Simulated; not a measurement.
# GaSb (model cell, started as NiAs type): the cell at rest

Aim: bring GaSb (model cell, started as NiAs type) to small forces and stress, as phonons need.

Program: an electronic-structure code. Level of theory: DFT r2SCAN, scalar-relativistic, plane waves, PAW; PAW set soft_1. Results are calculated unless marked as measured.

The structure was built from a prototype and need not be the compound's stable phase.

## Step 1: Starting point

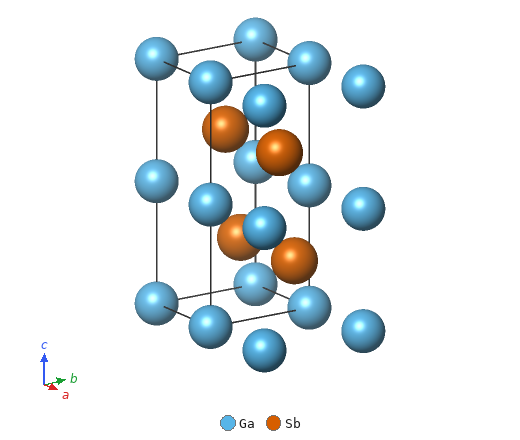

The cell as given, slightly off an axis (gallium blue, antimony orange). 2×1×1 cells are drawn. Some periodic images of atoms are drawn too.

## Step 2: Probe on a coarse mesh

A quick single point on a coarse mesh tells whether the cell has a gap and how far it is from rest, which sets the k mesh and smearing that follow.

input.yaml

```yaml
crystal:
  lattice:
    - [3.93703, 0.0, 0.0]
    - [-1.96851, 3.40957, 0.0]
    - [0.0, 0.0, 6.29925]
  atoms:
    - { symbol: Ga, position: [0.0, 0.0, 0.0] }
    - { symbol: Ga, position: [0.0, 0.0, 0.5] }
    - { symbol: Sb, position: [0.333333, 0.666667, 0.25] }
    - { symbol: Sb, position: [0.666667, 0.333333, 0.75] }
kpoints:
  mp_grid: { grid: [6, 6, 4] }
hamiltonian:
  xc: r2scan
  pseudopotentials: { kind: paw, paw: { folder: soft_1 } }
scf:
  occupations: { method: gaussian, width: 0.1 }
output:
  forces: true
  stress: true
  eigenvalues: true
```

Started as:

```console
$ dft run input.yaml --threads 4 --pin off --max-ram 10240MiB --backend cpu --events-out ev --progress --plain --runs-dir out
```

Numbers of over 12 decimals in the logs are rounded to 6 here.

Log:

```text
[...]
k-point 0: bands = [... 24 lower, 11.4314, 12.2841, 12.2841, 12.5074, 12.6062, 14.8127, 15.8264, 15.8264, ... 2 higher]
  k-point 1: bands = [... 24 lower, 11.5790, 11.5790, 12.2072, 12.2072, 13.5339, 14.6215, 15.5866, 15.5866, ... 2 higher]
  k-point 2: bands = [... 24 lower, 11.9253, 11.9253, 11.9253, 11.9253, 14.1121, 14.1121, 15.6302, 15.6302, ... 2 higher]
  k-point 20: bands = [... 24 lower, 6.5887, 6.5887, 12.1897, 12.1897, 12.4612, 12.4612, 14.7597, 14.7597, ... 2 higher]
[key lines of the parts left out:]
SCF converged after 8 iterations
Free energy (F): -20578.251060 eV
Fermi energy:    12.104686 eV
P = ⅓ Tr σ = 10.7870 GPa (107.870 kbar)
```

Elapsed: 2.4 s, on 4 threads of Arm Neoverse V2, shared host; peak memory 0.6 GiB.

Numbers from this step:

```
pressure          : 10.79 GPa
volume per atom   : 21.14 Å³
gap on the k-mesh : 0 eV
```

The coarse mesh shows no gap and a pressure of 10.8 GPa.

## Step 3: Coarse relaxation

The start is far from rest, so a relaxation with loose tolerances brings it close first.

Edit input.yaml of step 2 so:

```diff
@@ -21 +21,6 @@
   eigenvalues: true
+relax:
+  adjacent_minimum: "off"
+  f_tol: 0.05
+  max_steps: 80
+  cell: { stress_tol: 0.5 }
```

Log:

```text
[...]
Crystal: 4 atoms, lattice volume = 84.558 Å³
Basis set: ecut = 500 eV, 2177 PW (Γ), exchange–correlation on 120×120×192 points (64 copies of the dense FFT grid, shifted against one another)
Bands: 34, of which v1, the nominal top of the filled ones, is band 28 counted from 1 (27 counted from 0)
Symmetry: 24 space group operations
[...]
F+E_penalty+E_count = -20578.64266772 eV   max|allowed force component| = 2.220e-16 eV/Å   (the final SCF, on the basis selected at the relaxed cell)
  cell:  # Å, volume = 95.4405 Å³
    - [3.979065, -2.9175719040637472e-6, 0.0]
    - [-1.989530, 3.445973, 0.0]
    - [0.0, 0.0, 6.960495]
  atoms:
    - { symbol: Ga, position: [0, 0, 0] }
    - { symbol: Ga, position: [0, 0, 0.5] }
    - { symbol: Sb, position: [0.333333, 0.666667, 0.25] }
    - { symbol: Sb, position: [0.666667, 0.333333, 0.750000] }
[key lines of the parts left out:]
SCF converged after 6 iterations
Free energy (F): -20578.642668 eV
Fermi energy:    9.956051 eV
P = ⅓ Tr σ = 0.0288 GPa (0.288 kbar)
```

Wall time 14 s (4 threads); peak memory 0.66 GiB; 53 s of CPU time.

The steps of the relaxation:

```
step  energy less that of the first step (eV)  largest force component (eV/Å)  pressure (GPa)  volume (Å³)
   1                                   0.0000                          0.0000           10.79        84.56
   2                                  -0.3537                          0.0000            1.55        93.94
   3                                  -0.3740                          0.0000            0.27        95.43
   4                                  -0.3800                          0.0000            0.00        95.68
   5                                  -0.3879                          0.0000            0.01        95.44
  6*                                  -0.3916                          0.0000            0.03        95.44
```

Relaxation steps marked * repeat the geometry before them on a plane-wave basis chosen anew for their cell, so energy and pressure can jump there.

Forces are held to the 24 operations that the run works with; a distortion that breaks them can't arise in this run.

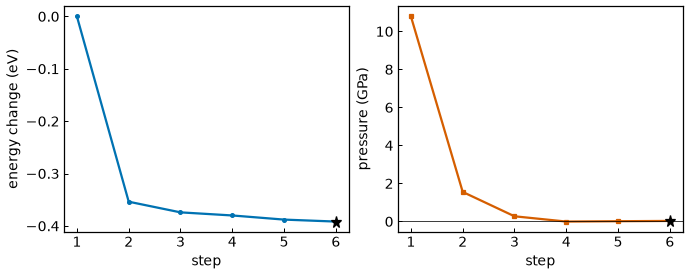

Energy and pressure along the relaxation. Stars mark steps on a basis chosen anew.

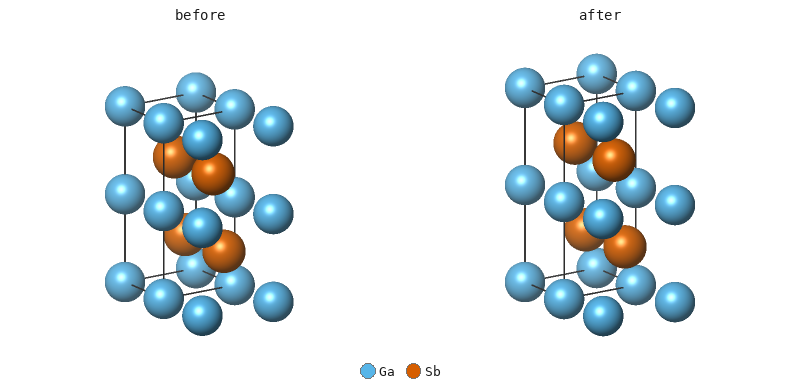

The structure before and after the relaxation, drawn at the same scale.

```
conventional cell, symmetrised  before  after   change
                         a (Å)   3.937  3.979   +1.1 %
                         b (Å)   3.937  3.979   +1.1 %
                         c (Å)   6.299  6.960  +10.5 %
              volume (Å³/atom)   21.14  23.86  +12.9 %
```

The relaxed structure:

```xyz
4
Lattice="3.9791 0.0000 0.0000 -1.9895 3.4460 0.0000 0.0000 0.0000 6.9605" Properties=species:S:1:pos:R:3 pbc="T T T"
Ga    0.0000    0.0000    0.0000
Ga    0.0000    0.0000    3.4802
Sb    0.0000    2.2973    1.7401
Sb    1.9895    1.1487    5.2204
```

This step gave:

```yaml
pressure: 0.02881 GPa
volume_per_atom: 23.86 Å³
```

In this step the volume went from 21.14 to 23.86 Å³/atom.

## Step 4: Bringing the structure to rest

Harmonic phonons are second derivatives at a point where the forces vanish, and they are wanted at zero stress, so atoms and cell are relaxed first.

input.yaml

```yaml
crystal:
  lattice:
    - [3.9790650851, -2.9176e-06, 0.0]
    - [-1.9895300159, 3.4459729058, 0.0]
    - [0.0, 0.0, 6.9604946599]
  atoms:
    - { symbol: Ga, position: [0.0, 0.0, 0.0] }
    - { symbol: Ga, position: [0.0, 0.0, 0.5] }
    - { symbol: Sb, position: [0.3333333333, 0.6666666667, 0.25] }
    - { symbol: Sb, position: [0.6666666667, 0.3333333333, 0.75] }
kpoints:
  mp_grid: { grid: [12, 12, 6] }
hamiltonian:
  xc: r2scan
  pseudopotentials: { kind: paw, paw: { folder: soft_1 } }
scf:
  occupations: { method: gaussian, width: 0.1 }
output:
  forces: true
  stress: true
  eigenvalues: true
  write_density: true
  write_potential: true
  elf: true
  volumetric_format: npy
relax:
  adjacent_minimum: "off"
  f_tol: 0.005
  max_steps: 80
  cell: { stress_tol: 0.05 }
```

Log:

```text
[...]
Crystal: 4 atoms, lattice volume = 95.441 Å³
Basis set: ecut = 500 eV, 2443 PW (Γ), exchange–correlation on 120×120×216 points (64 copies of the dense FFT grid, shifted against one another)
Bands: 34, of which v1, the nominal top of the filled ones, is band 28 counted from 1 (27 counted from 0)
[... 1 set-up line as in the run before ...]
[...]
k-points: 76 of 864
[...]
SCF iter   9: F=-20578.583370 eV  HF=-20578.583370 eV  |F-HF|=4.53e-9  |Δ(HF+E_count)|=   9.65e-8  Δρ=3.08e-6  dr2=1.09e-8  dr2_τ=4.56e-11  ethr=1.79e-10  ⟨swp⟩=9.6  Hψ=17988  notcnv=0
SCF 1 converged in 9 iterations: F = -20578.583370 eV  dr2 = 1.09e-8
[...]
relax step   1: F+E_penalty+E_count = -20578.58337045 eV  Δ(F+E_penalty+E_count) = +0.000e0 eV  max|allowed force component| = 6.476e-17 eV/Å  Δτ_max = 0.0000 Å  P = +0.006 GPa  Ω = 95.441 Å³  (9 SCF iters, dr2 threshold 1.00e-7 eV, accepted)
Crystal: 4 atoms, lattice volume = 95.408 Å³
[...]
SCF iter   6: F=-20578.583718 eV  HF=-20578.583718 eV  |F-HF|=5.73e-9  |Δ(HF+E_count)|=   1.58e-8  Δρ=4.88e-6  dr2=2.79e-8  dr2_τ=1.57e-10  ethr=1.20e-10  ⟨swp⟩=8.2  Hψ=16185  notcnv=0
SCF 2 converged in 6 iterations: F = -20578.583718 eV  dr2 = 2.79e-8
relax step   2: F+E_penalty+E_count = -20578.58371845 eV  Δ(F+E_penalty+E_count) = -3.480e-4 eV  max|allowed force component| = 2.359e-16 eV/Å  Δτ_max = 0.0000 Å  P = -0.000 GPa  Ω = 95.408 Å³  energy of the carried Pulay correction = +8.916e-6 eV  (6 SCF iters, dr2 threshold 6.69e-8 eV, accepted)
Crystal: 4 atoms, lattice volume = 95.376 Å³
Basis set: ecut = 500 eV, 2419 PW (Γ), exchange–correlation on 120×120×216 points (64 copies of the dense FFT grid, shifted against one another)
[...]
SCF iter   7: F=-20578.583792 eV  HF=-20578.583792 eV  |F-HF|=9.60e-10  |Δ(HF+E_count)|=   1.63e-9  Δρ=1.42e-6  dr2=1.99e-9  dr2_τ=1.47e-11  ethr=1.71e-11  ⟨swp⟩=7.1  Hψ=13479  notcnv=0
SCF 3 converged in 7 iterations: F = -20578.583792 eV  dr2 = 1.99e-9
relax step   3: F+E_penalty+E_count = -20578.58379161 eV  Δ(F+E_penalty+E_count) = -7.316e-5 eV  max|allowed force component| = 2.544e-16 eV/Å  Δτ_max = 0.0000 Å  P = +0.006 GPa  Ω = 95.376 Å³  energy of the carried Pulay correction = +1.706e-5 eV  (7 SCF iters, dr2 threshold 9.57e-9 eV, accepted)
[...]
SCF iter   1: F=—  HF=-20578.583783 eV  |F-HF|=—  |Δ(HF+E_count)|=         —  Δρ=6.53e-6  dr2=8.08e-9  dr2_τ=1.96e-8  ethr=2.69e-7  ⟨swp⟩=3.0  Hψ=17623  notcnv=0
eigensolver tolerance schedule: the retry pair's looser diagonalisation over-reported the residual by 18668.48 of it (diagonalisation noise at an unbounded share of the residual, at the tolerance the schedule requests for it); recorded, not acted on — ethr = c·dr2/N_el stays at c = 1.0e-1
[...]
SCF iter   2: F=—  HF=-20578.583781 eV  |F-HF|=—  |Δ(HF+E_count)|=   1.46e-6  Δρ=3.43e-6  dr2=2.35e-9  dr2_τ=4.95e-10  ethr=1.44e-11  ⟨swp⟩=3.1  Hψ=6795  notcnv=0
[...]
SCF iter   6: F=-20578.583781 eV  HF=-20578.583781 eV  |F-HF|=3.64e-12  |Δ(HF+E_count)|=  7.28e-12  Δρ=5.06e-8  dr2=2.42e-12  dr2_τ=1.28e-13  ethr=1.00e-12  ⟨swp⟩=6.0  Hψ=11836  notcnv=0
SCF 4 converged in 6 iterations: F = -20578.583781 eV  dr2 = 2.42e-12
relax step   4: F+E_penalty+E_count = -20578.58378128 eV  Δ(F+E_penalty+E_count) = +1.033e-5 eV  max|allowed force component| = 2.544e-16 eV/Å  Δτ_max = 0.0000 Å  P = +0.006 GPa  Ω = 95.376 Å³  stress off target by 1.19e-2 GPa  SCF on the basis re-selected at this cell (its energy is not comparable with the rows above)  (6 SCF iters)
basis re-selected at this cell: Δ(F+E_penalty+E_count) = +1.033e-5 eV, ΔP = -0.000 GPa vs the last step (what re-selecting the basis moved, of the pressure what is left beyond the Pulay correction that the steps carried, after the strain that the cell walked since its last selection, with what the two solves' SCF thresholds leave and, on support functions, any second-order correction that the steps lacked; it is no m [...]
SCF converged after 6 iterations
Free energy (F): -20578.583781 eV
[...]
Internal energy: -20578.573470 eV  (E = F + TS)
E sigma→0 (E₀):  -20578.578626 eV
Entropy (-TS):   -0.010311 eV (-2.578 meV/atom)
Fermi energy:    9.973907 eV
[...]
--- Stress (GPa, compression-positive) ---
        0.002348      -0.000000      -0.000000
       -0.000000       0.002348       0.000000
       -0.000000       0.000000       0.011938
  P = ⅓ Tr σ = 0.0055 GPa (0.055 kbar)
--- Band table (eV; the first three rows and the last of 76) ---
  k-point 0: bands = [... 24 lower, 9.8163, 10.2312, 10.2312, 10.9057, 10.9057, 13.4998, 14.0631, 14.0631, ... 2 higher]
  k-point 1: bands = [... 24 lower, 10.2786, 10.2786, 10.8683, 10.8683, 10.9306, 13.3557, 14.0204, 14.0204, ... 2 higher]
  k-point 2: bands = [... 24 lower, 10.4091, 10.4091, 10.7559, 10.7559, 11.8373, 12.9845, 13.9953, 13.9953, ... 2 higher]
  k-point 75: bands = [... 24 lower, 5.5346, 5.5346, 9.7539, 9.7539, 9.7782, 9.7782, 12.1397, 12.1397, ... 2 higher]
--- Relaxed structure (3 steps of the walk, 3 accepted, 1 SCFs on fresh bases) ---
[...]
cell:  # Å, volume = 95.3760 Å³
    - [3.966831, -2.9085914975970553e-6, 0]
    - [-1.983413, 3.435378, -1.5447554348584815e-19]
    - [0, -3.1202398420291674e-19, 6.998759]
  atoms:
    - { symbol: Ga, position: [0, 0, 0] }
    - { symbol: Ga, position: [0, 0, 0.5] }
    - { symbol: Sb, position: [0.333333, 0.666667, 0.25] }
    - { symbol: Sb, position: [0.666667, 0.333333, 0.75] }
```

Elapsed: 36 s, on 4 threads; peak memory 0.76 GiB.

Relaxation path:

```
step  energy less that of the first step (eV)  largest force component (eV/Å)  pressure (GPa)  volume (Å³)
   1                                   0.0000                          0.0000            0.01        95.44
   2                                  -0.0003                          0.0000            0.00        95.41
   3                                  -0.0004                          0.0000            0.01        95.38
  4*                                  -0.0004                          0.0000            0.01        95.38
```

Relaxation steps marked * repeat the geometry before them on a plane-wave basis chosen anew for their cell, so energy and pressure can jump there.

Forces are held to the 24 operations that the run works with; a distortion that breaks them can't arise in this run.

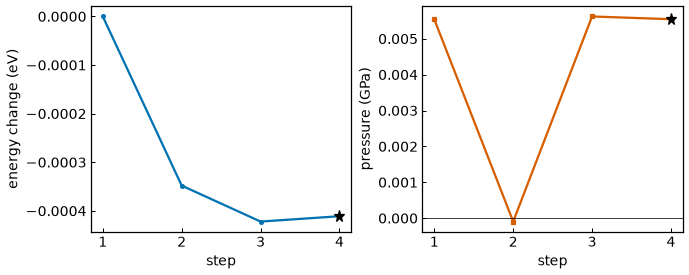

Energy and pressure along the relaxation. Stars mark steps on a basis chosen anew.

```
conventional cell, symmetrised  before  after  change
                         a (Å)   3.979  3.967  -0.3 %
                         b (Å)   3.979  3.967  -0.3 %
                         c (Å)   6.960  6.999  +0.5 %
              volume (Å³/atom)   23.86  23.84  -0.1 %
```

Final coordinates:

```xyz
4
Lattice="3.9668 0.0000 0.0000 -1.9834 3.4354 0.0000 0.0000 0.0000 6.9988" Properties=species:S:1:pos:R:3 pbc="T T T"
Ga    0.0000    0.0000    0.0000
Ga    0.0000    0.0000    3.4994
Sb    0.0000    2.2903    1.7497
Sb    1.9834    1.1451    5.2491
```

This step gave:

```
pressure        : 0.005545 GPa
volume per atom : 23.84 Å³
```

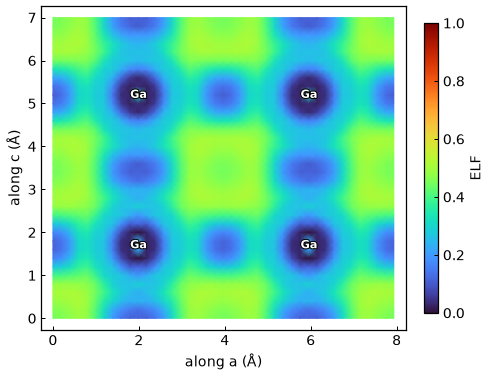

ELF in the ac plane at fractional y = 1.000, with atoms of Ga within 0.2 Å of it. It is the smooth field of the valence electrons, not physical close to the nuclei. The map starts off the cell's origin, so that atoms lie inside it.

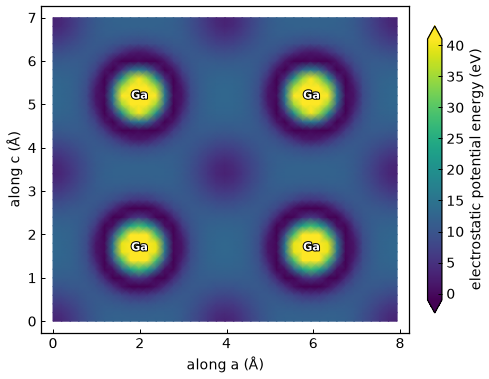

Electrostatic potential energy in the ac plane at fractional y = 1.000, with atoms of Ga within 0.2 Å of it. With pseudopotentials it is smooth inside the atoms' cores, unlike the true potential. The map starts off the cell's origin, so that atoms lie inside it.

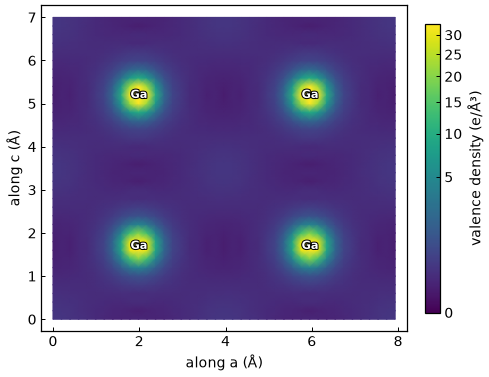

Valence density in the ac plane at fractional y = 1.000, with atoms of Ga within 0.2 Å of it. It is the smooth field of the valence electrons, not physical close to the nuclei. The map starts off the cell's origin, so that atoms lie inside it. The colour scale is stretched toward low values.

In this step the volume went from 23.86 to 23.84 Å³/atom.

## Step 5: Tight relaxation

Phonons need a cell at rest on their own settings, so the relaxation is repeated with tight tolerances on forces and stress, using the mesh and the filling of the phonon run that follows.

input.yaml

```yaml
crystal:
  lattice:
    - [3.9668307466, -2.9086e-06, 0.0]
    - [-1.9834128544, 3.4353776534, 0.0]
    - [0.0, 0.0, 6.9987587034]
  atoms:
    - { symbol: Ga, position: [0.0, 0.0, 0.0] }
    - { symbol: Ga, position: [0.0, 0.0, 0.5] }
    - { symbol: Sb, position: [0.3333333333, 0.6666666667, 0.25] }
    - { symbol: Sb, position: [0.6666666667, 0.3333333333, 0.75] }
kpoints:
  mp_grid: { grid: [12, 12, 6] }
hamiltonian:
  xc: r2scan
  pseudopotentials: { kind: paw, paw: { folder: soft_1 } }
scf:
  occupations: { method: methfessel_paxton, width: 0.2 }
output:
  forces: true
  stress: true
  eigenvalues: true
relax:
  adjacent_minimum: "off"
  f_tol: 0.001
  max_steps: 60
  cell: { stress_tol: 0.01 }
```

Log:

```text
[...]
Crystal: 4 atoms, lattice volume = 95.376 Å³
Basis set: ecut = 500 eV, 2419 PW (Γ), exchange–correlation on 120×120×216 points (64 copies of the dense FFT grid, shifted against one another)
Bands: 34, of which v1, the nominal top of the filled ones, is band 28 counted from 1 (27 counted from 0)
[... 1 set-up line as in the run before ...]
[...]
k-points: 76 of 864
[...]
--- Relaxed structure (3 steps of the walk, 3 accepted, 1 SCFs on fresh bases) ---
[...]
cell:  # Å, volume = 95.3613 Å³
    - [3.963608, -2.9062242908104424e-6, 0.0]
    - [-1.981801, 3.432586, 0.0]
    - [0.0, 0.0, 7.009070]
  atoms:
    - { symbol: Ga, position: [0, 0, 0] }
    - { symbol: Ga, position: [0, 0, 0.5] }
    - { symbol: Sb, position: [0.333333, 0.666667, 0.25] }
    - { symbol: Sb, position: [0.666667, 0.333333, 0.75] }
[key lines of the parts left out:]
SCF converged after 6 iterations
Free energy (F): -20578.578941 eV
Fermi energy:    9.980544 eV
P = ⅓ Tr σ = 0.0006 GPa (0.006 kbar)
```

The job ended after 32 s (4 threads; peak memory 0.76 GiB).

Step by step:

```
step  energy less that of the first step (eV)  largest force component (eV/Å)  pressure (GPa)  volume (Å³)
   1                                   0.0000                          0.0000            0.00        95.38
   2                                   0.0000                          0.0000            0.00        95.37
   3                                   0.0000                          0.0000            0.00        95.36
  4*                                   0.0000                          0.0000            0.00        95.36
```

Relaxation steps marked * repeat the geometry before them on a plane-wave basis chosen anew for their cell, so energy and pressure can jump there.

Forces are held to the 24 operations that the run works with; a distortion that breaks them can't arise in this run.

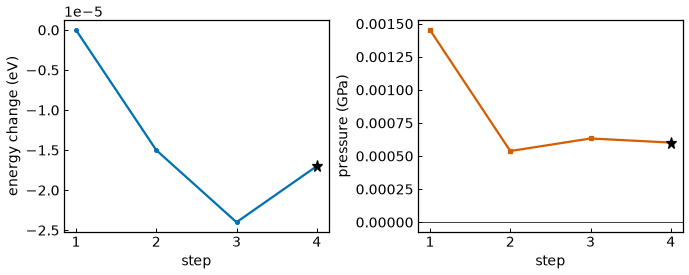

Energy and pressure along the relaxation. Stars mark steps on a basis chosen anew.

```
conventional cell, symmetrised  before  after  change
                         a (Å)   3.967  3.964  -0.1 %
                         b (Å)   3.967  3.964  -0.1 %
                         c (Å)   6.999  7.009  +0.1 %
              volume (Å³/atom)   23.84  23.84  -0.0 %
```

The relaxed structure:

```cif
data_structure
_symmetry_space_group_name_H-M 'P 1'
_symmetry_Int_Tables_number 1
_cell_length_a 3.9636
_cell_length_b 3.9636
_cell_length_c 7.0091
_cell_angle_alpha 90.000
_cell_angle_beta 90.000
_cell_angle_gamma 120.000
_cell_volume 95.36
loop_
_atom_site_label
_atom_site_type_symbol
_atom_site_fract_x
_atom_site_fract_y
_atom_site_fract_z
_atom_site_occupancy
Ga1 Ga 0.00000 0.00000 0.00000 1
Ga2 Ga 0.00000 0.00000 0.50000 1
Sb3 Sb 0.33333 0.66667 0.25000 1
Sb4 Sb 0.66667 0.33333 0.75000 1
```

Numbers from this step:

| Quantity | Value |
| --- | --- |
| pressure | 6.02e-4 GPa |

The forces vanish by symmetry and the pressure is 0.001 GPa, within the tolerances set. The cell now holds 23.84 Å³/atom.

## Step 6: Summary of results

```
space group after relaxation (within 0.01 Å) : P6_3/mmc
lattice constant a                           : 3.964 Å
lattice constant b                           : 3.964 Å
lattice constant c                           : 7.009 Å
volume per atom                              : 23.8 Å³
```

The forces vanish by symmetry and the pressure is 0.001 GPa, within the tolerances set. The cell now holds 23.84 Å³/atom. The relaxation keeps the symmetry of its start, so it says nothing on stability against lower symmetry. Spin-orbit coupling is left out, which can matter for the heavy elements here. The starting cell was built on a prototype and not taken from a measurement, so the phase need not exist.

[Logs are printed without paths, hosts, clocks, repeated set-up lines and the standing remarks that a program may print on its own settings, such as how far it seeks lower states.]

[Hosts, paths, dates, database ids (printed as entryN), source tags and the programs' standing remarks are cut or masked in the printed files.]
